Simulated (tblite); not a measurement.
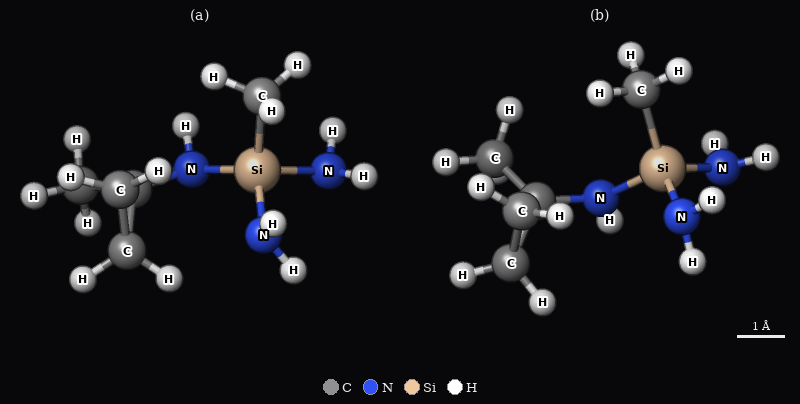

The structure of C₅H₁₅N₃Si before (left) and after (right) a relaxation, at one scale.

A ball-and-stick model, seen from a free direction.

These are results of tblite, GFN2-xTB geometry optimisation, gas phase, not measurements. 

Describe what moved and what it gained.

An H atom moves most after the best rigid fit: 2.09 Å. Largest moves by element: H 2.09 Å, C 0.70 Å, N 0.68 Å, Si 0.15 Å. Near-neighbour distances that change, for instance: N–Si 1.808 → 1.741 Å, C–H 1.135 → 1.080 Å, H–N 1.050 → 1.007 Å, N–Si 1.774 → 1.736 Å. Bond angles that change, for instance: Si–N–H 103.7° → 116.7°, C–Si–N 105.2° → 116.0°, C–C–C 108.9° → 118.2°. Among other motions, torsion angles change about C–Si by about 75°, N–Si by about 40°. The energy falls by 110.4 kJ/mol in 277 geometry steps.

The GFN2-xTB geometry optimisation behind this (24 atoms in its input) took 4.6 s of wall time on one thread of Arm Neoverse N1, with a peak memory of 0.18 GiB. The host was shared, so the time is rough.
